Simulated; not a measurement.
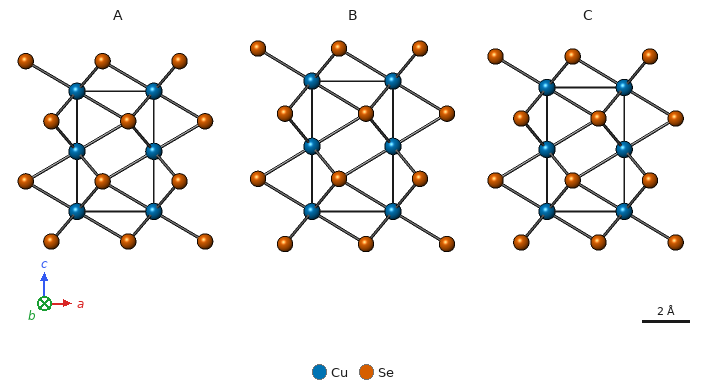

3 geometries from one relaxation of solid CuSe (built on the NiAs type), in shuffled order. A ball-and-stick model of the cell of the calculation, seen along the b axis.

Computed with DFT PBEsol, scalar-relativistic, plane waves, PAW. Settings: plane-wave cutoff 420 eV; k-point mesh 10 × 10 × 6; occupations gaussian; smearing width 0.05 eV; collinear spin; cell and atoms relaxed; force threshold 0.01 eV/Å; at most 60 steps.

### Put them in the order of the run, from the start to the converged end.

B, C, A. They are steps 0, 1, 4, at +0.628 eV per cell of the calculation, +33.9 meV per cell of the calculation relative to the last. No atom moves by more than 0.005 Å relative to the cell. The drawn cell changes as follows: a = b 4.019 → 3.814 Å (−5.1 %), c 5.601 → 5.167 Å (−7.7 %); the volume changes by −16.9 %. Near-neighbour distances that change, for instance: Cu–Cu 2.801 → 2.584 Å, Cu–Se 2.710 → 2.553 Å. The space group stays P6_3/mmc (No. 194). The energy falls by 0.628 eV per cell of the calculation in 3 accepted moves (4 points after the start). All forces vanish by symmetry, so only the cell relaxes. Pressure: −12.60 GPa at the start and −0.02 GPa at the end. The SCF was repeated once at an unchanged geometry on a basis and grid sized afresh for the cell, which shifted the energy by 4.9 meV per cell of the calculation at most. The program noted that the starting moments weren't kept.

Run time: the PBEsol cell relaxation behind this (4 atoms in its input) took 31 s of wall time on 4 threads (processor not recorded). Launch command: `dft run input.yaml --threads 4 --pin off --max-ram 4096MiB --backend cpu --events-out ev --progress --plain --runs-dir out`. The program was a development build.
